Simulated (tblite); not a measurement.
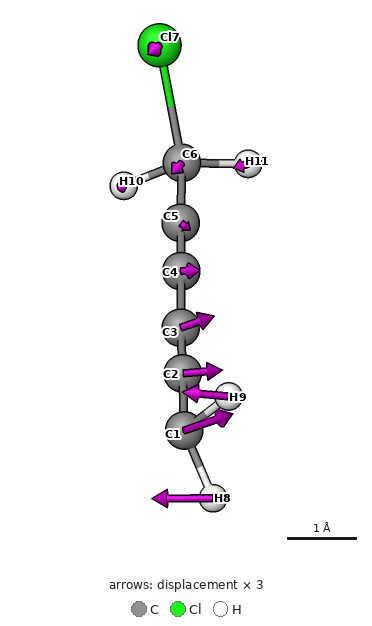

This is a relaxation of C₆H₄Cl (multiplicity 2). The starting structure is drawn; purple arrows show the displacements, magnified 3 times. The two geometries are superimposed by the best rigid fit.

Style: ball-and-stick. Shown from a free direction.

Level of theory: GFN2-xTB geometry optimisation, gas phase (tblite 0.8.0). 

Question: What happened in the run?

Answer: After 52 geometry steps the energy has fallen by 97.6 kJ/mol. The largest move after the best rigid fit is that of H8, 0.30 Å. Largest moves by element: H 0.30 Å, C 0.29 Å, Cl 0.10 Å. Near-neighbour distances that change, for instance: C1–C2 1.478 → 1.332 Å, C3–C4 1.426 → 1.331 Å, C1–H9 1.128 → 1.076 Å, C2–C3 1.194 → 1.240 Å. Among the angles between lasting bonds that change: H8–C1–H9 106.6° → 118.0°, C2–C1–H9 109.7° → 121.0°, C2–C1–H8 112.7° → 121.0°. The run took 0.23 s on 1 thread of Arm Neoverse V2, on a shared host.
